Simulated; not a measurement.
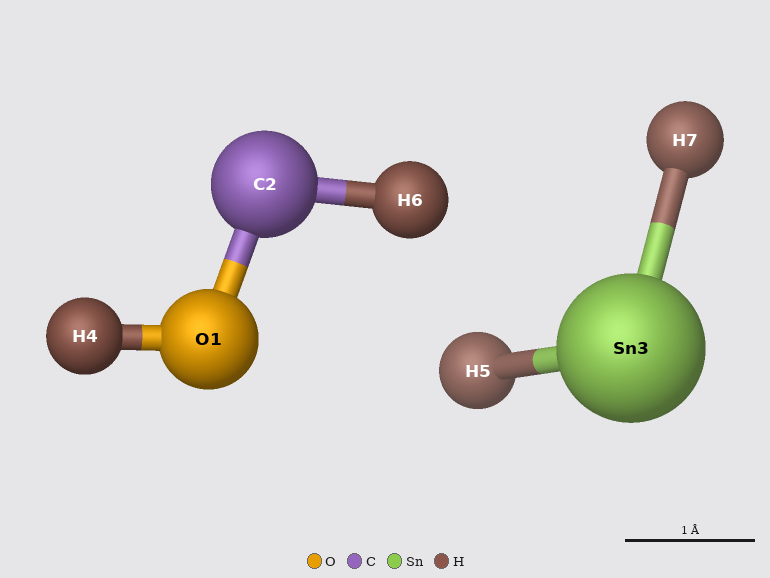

Atoms carry their numbers in the input. The geometry was computed by an optimisation with PBE0-D4/def2-TZVP. No frequency run is at hand to confirm it as a minimum.

Give these bond angles: C2–O1–H4, O1–C2–H6, H5–Sn3–H7.

```
    angle  degrees
 C2–O1–H4    108.9
 O1–C2–H6    104.2
H5–Sn3–H7     90.6
```

A run of the PBE0-D4/def2-TZVP calculation behind this (7 atoms in its input) took 31 s of wall time on 2 threads of Intel Xeon Platinum 8259CL. The host was shared, and the program was a development build.
